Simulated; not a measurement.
Consider VS2 (1T sheet).

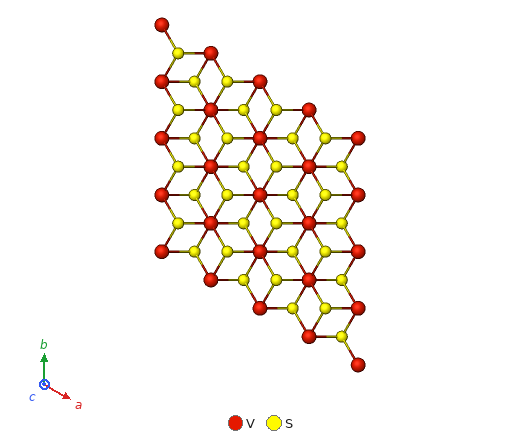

The structure (vanadium red, sulfur yellow). 4×4×1 cells are drawn. Some periodic images of atoms are drawn too.

The cell holds 3 atoms: 1 V and 2 S. Its edges and angles: a = 3.098 Å, b = 3.098 Å, c = 29.382 Å, α = 90.0°, β = 90.0°, γ = 120.0°. Vacuum lies along c.

```xyz
3
Lattice="0.0000 2.1907 2.1907 2.1907 -2.1907 0.0000 16.9635 16.9635 -16.9635" Properties=species:S:1:pos:R:3
V     5.4244    5.4244   -5.4244
S     7.7266    5.5360   -5.5360
S     5.3129    5.3129   -3.1223
```

The structure was relaxed with LDA. The structure was generated from a model, not taken from a measurement. The runs that relaxed it are not among those shown. The program's search for lower electronic states was switched off, so nothing shows that the state found is the lowest. PAW set soft_2, made with PBE.

A constrained-RPA run (non-magnetic LDA; V d + anion p, bands v7 to c4, 6×6×1 mesh, medium accuracy) builds 11 functions on bands 10 eV wide, with 13.0 electrons in the window. The bare on-site interaction is 18.0 eV and the bare J 0.61 eV.

**Question.** Estimate U, U′ and J.

On the V d shell, U = 9.04 eV (50 % of the bare value), U′ = 8.03 eV, J = 0.49 eV.

The parent state is non-magnetic and the interaction static (zero frequency); U depends on the window and the orbitals, so it belongs to this model alone. A window that holds the anion p bands defines a model with explicit ligands; its U belongs to that model and is not the U of DFT+U.

Cost of the run (SCF and constrained RPA, LDA, VS2, 3 atoms, k-mesh 9×9×1, cutoff 420 eV, screening k-mesh 6×6×1): 2.7 min of wall time on 8 threads of Arm Neoverse V2, shared host.

[Paths, hosts, dates, memory and timing lines, banners, echoed tables and standing remarks are left out of the program output.]

[Logs are printed without paths, hosts, clocks, repeated set-up lines and the standing remarks that a program may print on its own settings, such as how far it seeks lower states.]

[Runs of the session that timed out or met a known fault of the program may be left out.]

[Hosts, paths, dates, database ids (printed as entryN), source tags and the programs' standing remarks are cut or masked in the printed files.]
